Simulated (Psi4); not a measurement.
**SiH2O2: polarizability calculation**

SiH2O2, SMILES O[Si]O, computed with PBE/6-311+G**, RKS (Psi4 1.11).

The geometry comes from this level: PBE0-D4/def2-TZVP.

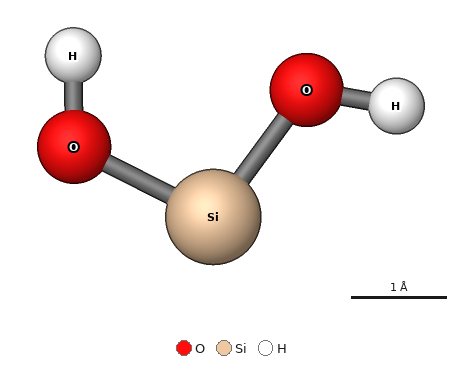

Fig. 1: The structure as given in the input (ball-and-stick view, seen on its broad side).

**Input (calc.dat)**
```
memory 1600 MB

molecule mol {
  0 1
  O     -1.443200    -0.105600    -0.275000
  Si    -0.212000    -0.791300     0.567700
  O      1.036000     0.187500     0.068600
  H     -1.231900     0.648900    -0.836100
  H      1.901100    -0.013100     0.433400
  symmetry c1
}

set basis 6-311+G**
set puream true
set scf_type pk
set dft_radial_points 50
set dft_spherical_points 194

result, w = properties("pbe", properties=['dipole_polarizabilities'], return_wfn=True)
print_variables()
```

Launch command:
```bash
psi4 -n 1 calc.dat calc.out
```

**Log**
```
Psi4 1.11 release

   => Loading Basis Set <=

    Name: 6-311+G**
    Role: ORBITAL
    Keyword: BASIS

         ---------------------------------------------------------
                                   SCF
                              RKS Reference
                        1 Threads,   1525 MiB Core
         ---------------------------------------------------------

  ==> Geometry <==

    Molecular point group: c1
    Full point group: C1

    Geometry (in Angstrom), charge = 0, multiplicity = 1:

       Center              X                  Y                   Z               Mass
    ------------   -----------------  -----------------  -----------------  -----------------
         O           -1.253310611428     0.220095381311    -0.471431543937    15.994914619570
         SI          -0.022110611428    -0.465604618689     0.371268456063    27.976926534650
         O            1.225889388572     0.513195381311    -0.127831543937    15.994914619570
         H           -1.042010611428     0.974595381311    -1.032531543937     1.007825032230
         H            2.090989388572     0.312595381311     0.236968456063     1.007825032230

  Running in c1 symmetry.

  Rotational constants: A =      0.88367  B =      0.29831  C =      0.22302 [cm^-1]
  Rotational constants: A =  26491.62964  B =   8942.99920  C =   6685.96318 [MHz]
  Nuclear repulsion =  103.646253627355790

  Charge       = 0
  Multiplicity = 1
  Electrons    = 32
  Nalpha       = 16
  Nbeta        = 16

  ==> Algorithm <==

  SCF Algorithm Type is PK.
  DIIS enabled.
  MOM disabled.
  Fractional occupation disabled.
  Guess Type is SAD.
  Energy threshold   = 1.00e-06
  Density threshold  = 1.00e-06
  Integral threshold = 1.00e-12

  ==> Primary Basis <==

  Basis Set: 6-311+G**
    Blend: 6-311+G**
    Number of shells: 42
    Number of basis functions: 86
    Number of Cartesian functions: 89
    Spherical Harmonics?: true
    Max angular momentum: 2

  ==> DFT Potential <==

   => LibXC <=

    Version 7.1.2

   => Composite Functional: PBE <=

    PBE GGA Exchange-Correlation Functional

    Deriv               =              1
    GGA                 =           TRUE
    Meta                =          FALSE

    Exchange Hybrid     =          FALSE
    MP2 Hybrid          =          FALSE

   => Exchange Functionals <=

    1.0000     XC_GGA_X_PBE

   => Correlation Functionals <=

    1.0000     XC_GGA_C_PBE

   => LibXC Density Thresholds  <==

    XC_GGA_C_PBE:  1.00E-12
    XC_GGA_X_PBE:  1.00E-15

   => Molecular Quadrature <=

    Radial Scheme          =       TREUTLER
    Pruning Scheme         =           NONE
    Nuclear Scheme         =       TREUTLER

    Blocking Scheme        =         OCTREE
    BS radius alpha        =              1
    Pruning alpha          =              1
    Radial Points          =             50
    Spherical Points       =            194
    Total Points           =          47809
    Total Blocks           =            432
    Max Points             =            256
    Max Functions          =             86
    Weights Tolerance      =       1.00E-15

  ==> Integral Setup <==

  Using in-core PK algorithm.
   Calculation information:
      Number of atoms:                   5
      Number of AO shells:              42
      Number of primitives:             75
      Number of atomic orbitals:        89
      Number of basis functions:        86

      Integral cutoff                 1.00e-12
      Number of threads:                 1

  Performing in-core PK
  Using 13998822 doubles for integral storage.
  We computed 378082 shell quartets total.
  Whereas there are 408156 unique shell quartets.

  ==> DiskJK: Disk-Based J/K Matrices <==

    J tasked:                  Yes
    K tasked:                   No
    wK tasked:                  No
    Memory [MiB]:             1045
    Schwarz Cutoff:          1E-12

  Cached 100.0% of DFT collocation blocks in 0.097 [GiB].

  Minimum eigenvalue in the overlap matrix is 1.6691348391E-03.
  Reciprocal condition number of the overlap matrix is 2.4777241129E-04.
    Using symmetric orthogonalization.

  ==> Pre-Iterations <==

  SCF Guess: Superposition of Atomic Densities via on-the-fly atomic UHF (no occupation information).

   -------------------------
    Irrep   Nso     Nmo
   -------------------------
     A         86      86
   -------------------------
    Total      86      86
   -------------------------

  ==> Iterations <==

                        Total Energy        Delta E     RMS |[F,P]|

   @RKS iter SAD:  -440.43930322863520   -4.40439e+02   0.00000e+00
   @RKS iter   1:  -440.48524844231918   -4.59452e-02   1.36592e-02 ADIIS/DIIS
   @RKS iter   2:  -437.64533455879007    2.83991e+00   3.07364e-02 ADIIS/DIIS
   @RKS iter   3:  -440.94201342540703   -3.29668e+00   2.49642e-03 ADIIS/DIIS
   @RKS iter   4:  -440.95223495272319   -1.02215e-02   1.26034e-03 ADIIS/DIIS
   @RKS iter   5:  -440.95590489152875   -3.66994e-03   7.53338e-04 ADIIS/DIIS
   @RKS iter   6:  -440.95742428475728   -1.51939e-03   1.61892e-04 ADIIS/DIIS
   @RKS iter   7:  -440.95750173296517   -7.74482e-05   3.75062e-05 DIIS
   @RKS iter   8:  -440.95750572640401   -3.99344e-06   6.91929e-06 DIIS
   @RKS iter   9:  -440.95750588403155   -1.57628e-07   1.03920e-06 DIIS
   @RKS iter  10:  -440.95750588819675   -4.16520e-09   1.80711e-07 DIIS
  Energy and wave function converged.

  ==> Post-Iterations <==

   Electrons on quadrature grid:
      Ntotal   =   32.0000664846 ; deviation = 6.648e-05

    Orbital Energies [Eh]
    ---------------------

    Doubly Occupied:

       1A    -65.425308     2A    -18.767638     3A    -18.760532
       4A     -5.077987     5A     -3.491481     6A     -3.489019
       7A     -3.484556     8A     -0.949348     9A     -0.923189
      10A     -0.525120    11A     -0.483904    12A     -0.363092
      13A     -0.336657    14A     -0.324621    15A     -0.295762
      16A     -0.225506

    Virtual:

      17A     -0.078319    18A     -0.029716    19A     -0.017039
      20A      0.023297    21A      0.040091    22A      0.055855
      23A      0.067836    24A      0.091013    25A      0.117315
      26A      0.152798    27A      0.155055    28A      0.162452
      29A      0.173487    30A      0.203044    31A      0.229020
      32A      0.260354    33A      0.263768    34A      0.296245
      35A      0.298597    36A      0.313952    37A      0.454973
      38A      0.473744    39A      0.489745    40A      0.566204
      41A      0.575062    42A      0.606122    43A      0.804620
      44A      0.855995    45A      0.913417    46A      0.971538
      47A      0.983299    48A      0.988314    49A      1.051753
      50A      1.084210    51A      1.163035    52A      1.175032
      53A      1.208983    54A      1.309566    55A      1.334572
      56A      1.344718    57A      1.374902    58A      1.570411
      59A      1.631294    60A      1.939659    61A      1.975950
      62A      2.381901    63A      2.447374    64A      2.741997
      65A      2.774285    66A      2.889244    67A      2.986872
      68A      2.990952    69A      2.999759    70A      3.106183
      71A      3.259629    72A      3.686454    73A      3.717492
      74A      4.806509    75A      4.811221    76A      4.818609
      77A      4.893148    78A      5.338920    79A      5.351802
      80A      5.559866    81A     11.081373    82A     11.213222
      83A     11.253058    84A     49.452415    85A     49.469067
      86A    140.389275

    Final Occupation by Irrep:
              A
    DOCC [    16 ]
    NA   [    16 ]
    NB   [    16 ]

  @RKS Final Energy:  -440.95750588819675

   => Energetics <=

    Nuclear Repulsion Energy =            103.6462536273557902
    One-Electron Energy =                -815.9352787212008025
    Two-Electron Energy =                 309.9042616556986331
    DFT Exchange-Correlation Energy =     -38.5727424500503986
    Empirical Dispersion Energy =           0.0000000000000000
    VV10 Nonlocal Energy =                  0.0000000000000000
    Total Energy =                       -440.9575058881967493

Computation Completed

Properties will be evaluated at   0.000000,   0.000000,   0.000000 [a0]

Properties computed using the PBE density matrix

 Multipole Moments:

 ------------------------------------------------------------------------------------
     Multipole            Electronic (a.u.)      Nuclear  (a.u.)        Total (a.u.)
 ------------------------------------------------------------------------------------

 L = 1.  Multiply by 2.5417464519 to convert [e a0] to [Debye]
 Dipole X            :         -0.2627571            0.9827718            0.7200146
 Dipole Y            :         -0.9829167            1.2000747            0.2171580
 Dipole Z            :          0.7332418           -0.7406014           -0.0073597
 Magnitude           :                                                    0.7520857

 ------------------------------------------------------------------------------------

         ---------------------------------------------------------
                       CPSCF Linear Response Solver
         ---------------------------------------------------------

   ==> Requested Responses <==

    Dipole polarizabilities

   ==> Coupled-Perturbed RKS Solver <==

    Maxiter             =         100
    Convergence         =   1.000E-06
    Number of equations =           3
   -----------------------------------------------------
     Iter   Residual RMS      Max RMS  Remain  Time [s]
   -----------------------------------------------------
    Guess      3.057e+00    3.128e+00       3         1
        1      1.455e+00    1.864e+00       3         2
        2      5.113e-01    5.358e-01       3         3
        3      1.460e-01    1.790e-01       3         4
        4      5.022e-02    6.548e-02       3         4
        5      1.607e-02    1.921e-02       3         5
        6      5.042e-03    6.005e-03       3         6
        7      8.971e-04    9.787e-04       3         7
        8      1.983e-04    2.059e-04       3         7
        9      2.648e-05    3.292e-05       3         8
       10      4.459e-06    5.429e-06       3         9
       11      6.407e-07    7.296e-07       0        10
   -----------------------------------------------------

    Solver has converged.

   ==> Response Properties <==

    => Dipole polarizabilities <=

              X          Y          Z
    ----- ---------- ---------- ----------
      X     44.10913    0.80587    1.80331
      Y      0.80587   37.54885   -2.98250
      Z      1.80331   -2.98250   36.46232

	total time  =         14 seconds =       0.23 minutes

  Variable Map:
  ----------------------------------------------------------------------------
  "CURRENT ENERGY"              =>    -440.957505888197
  "CURRENT REFERENCE ENERGY"    =>    -440.957505888197
  "DD SOLVATION ENERGY"         =>       0.000000000000
  "DFT FUNCTIONAL TOTAL ENERGY" =>    -440.957505888197
  "DFT TOTAL ENERGY"            =>    -440.957505888197
  "DFT VV10 ENERGY"             =>       0.000000000000
  "DFT XC ENERGY"               =>     -38.572742450050
  "DIPOLE POLARIZABILITY XX"    =>      44.109133982818
  "DIPOLE POLARIZABILITY XY"    =>       0.805867914483
  "DIPOLE POLARIZABILITY XZ"    =>       1.803311744303
  "DIPOLE POLARIZABILITY YX"    =>       0.805872653543
  "DIPOLE POLARIZABILITY YY"    =>      37.548853238201
  "DIPOLE POLARIZABILITY YZ"    =>      -2.982496955898
  "DIPOLE POLARIZABILITY ZX"    =>       1.803310286656
  "DIPOLE POLARIZABILITY ZY"    =>      -2.982497056630
  "DIPOLE POLARIZABILITY ZZ"    =>      36.462320142309
  "GRID ELECTRONS ALPHA"        =>      16.000033242277
  "GRID ELECTRONS BETA"         =>      16.000033242277
  "GRID ELECTRONS TOTAL"        =>      32.000066484555
  "NUCLEAR REPULSION ENERGY"    =>     103.646253627356
  "ONE-ELECTRON ENERGY"         =>    -815.935278721201
  "PCM POLARIZATION ENERGY"     =>       0.000000000000
  "PE ENERGY"                   =>       0.000000000000
  "SCF ITERATION ENERGY"        =>    -440.957505888197
  "SCF ITERATIONS"              =>      10.000000000000
  "SCF TOTAL ENERGY"            =>    -440.957505888197
  "TWO-ELECTRON ENERGY"         =>     309.904261655699
  "XC GRID RADIAL POINTS"       =>      50.000000000000
  "XC GRID SPHERICAL POINTS"    =>     194.000000000000
  "XC GRID TOTAL POINTS"        =>   47809.000000000000

  Array Variable Map:
  ----------------------------------------------------------------------------
  "PBE DIPOLE"                  =>       0.720014644676 ... -0.007359667386 1 by 3
  "SCF DIPOLE"                  =>       0.720014644676 ... -0.007359667386 1 by 3
  "SCF TOTAL ENERGIES"          =>    -440.439303228635 ... -440.957505888197 1 by 11

    Psi4 run time: 0:00:13.89
```

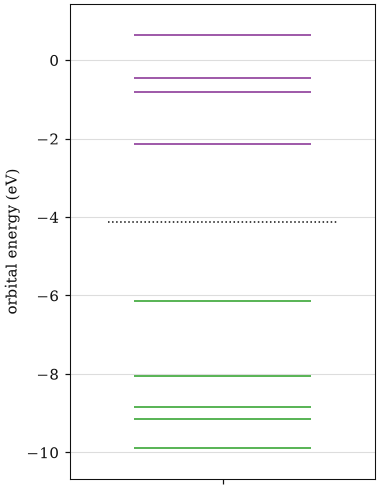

Fig. 2: Orbital energies near the frontier; the dotted line parts filled from empty levels, and levels within 0.02 eV of each other stand side by side. Highest filled −6.14 eV, lowest empty −2.13 eV, 4.01 eV apart.

**Key numbers**

```csv
quantity,value
outcome,converged
total energy,−440.957506 hartree
basis functions,86
HOMO,−6.14 eV
LUMO,−2.13 eV
dipole moment,1.91 D
hardware,"1 thread of Intel Xeon @ 2.50GHz (Skylake/Cascade Lake), 189 GiB of memory available, shared host"
wall time,16 s
peak memory,0.4 GiB
```
